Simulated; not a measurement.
# C2F2N (charge +1): what the fields show

```
atom    x (Å)   y (Å)    z (Å)
   C  -2.4138  1.5910  -1.4972
   C  -1.0452  1.4827  -1.8227
   F  -0.4524  2.3894  -2.4342
   F  -0.3837  0.4769  -1.5096
   N  -3.5443  1.6804  -1.2282
```

Geometry: B3LYP-D3(BJ)/def2-SVP.

All numbers below come from isolated molecule in a Gaussian basis; Kohn-Sham density functional theory, functional PBE0.

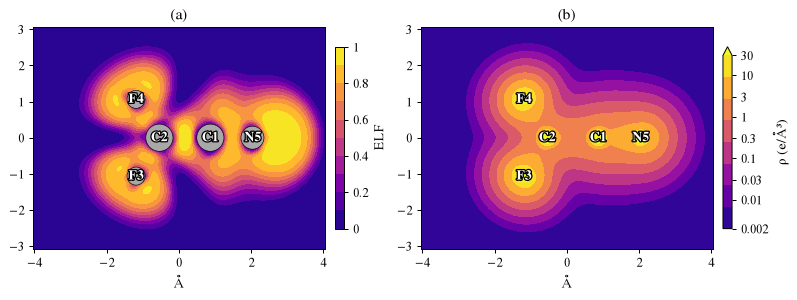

Figure 1. (a) ELF; (b) total electron density on the molecular plane. Grey discs cover the atomic cores in the ELF map.

Q: What do the fields say about this system?

A: The section cuts through C, F and N sites.
C–N (1.17 Å): ρ at the midpoint is about 3.6 e/Å³; the ELF peaks at about 0.85 between the atoms; a multiple bond.
C–F (1.24 Å): the density is about 3.1 e/Å³ at the midpoint; the ELF peaks at about 0.85 between the atoms; a polar covalent bond.
C–C (1.41 Å): the density is about 2.1 e/Å³ at the midpoint; the ELF peaks at about 1 between the atoms (a covalent bond).
The ELF also peaks beside F3, N5 and F4, away from the bonds: lone-pair regions.

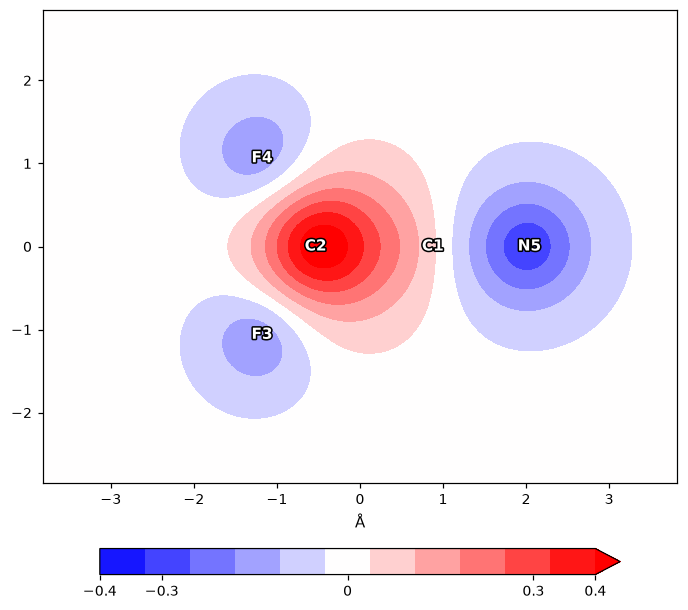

Figure 2. The LUMO on a plane 0.8 Å above the molecular plane (values in Å⁻³ᐟ²; the overall sign is arbitrary).

Q: Where does this orbital lie, and at what energy?

A: Its weight (Hirshfeld) is mainly on C2 (about 40 %), N5 (about 25 %), F4 (about 15 %), F3 (about 15 %) and C1 (about 10 %); it changes sign across the molecular plane (π type); π-antibonding (a node) across C1–N5, C2–F3 and C2–F4. Its energy is −11.89 eV.

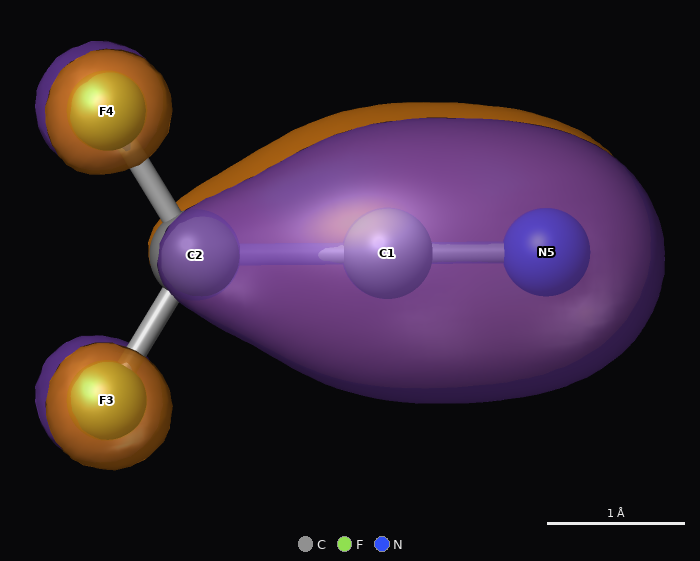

Figure 3. The HOMO−1 at ±0.1 Å⁻³ᐟ² (orange and purple are the two phases), seen across its widest extent.

Q: Describe this orbital and give its energy.

A: Its weight (Hirshfeld) is mainly on C1 (about 45 %), N5 (about 40 %) and C2 (about 10 %); it changes sign across the molecular plane (π type); π-bonding across C1–N5. Its energy is −18.28 eV.

Run time: the run behind this (5 atoms in its input) took 15 s of wall time on one thread of AMD EPYC (Zen 3). Launch command: `dft run input.yaml --threads 1 --pin off --max-ram 2610MiB --events-out events.jsonl --progress --plain --runs-dir runs`. The host was shared, so the time is rough. The program was a development build.
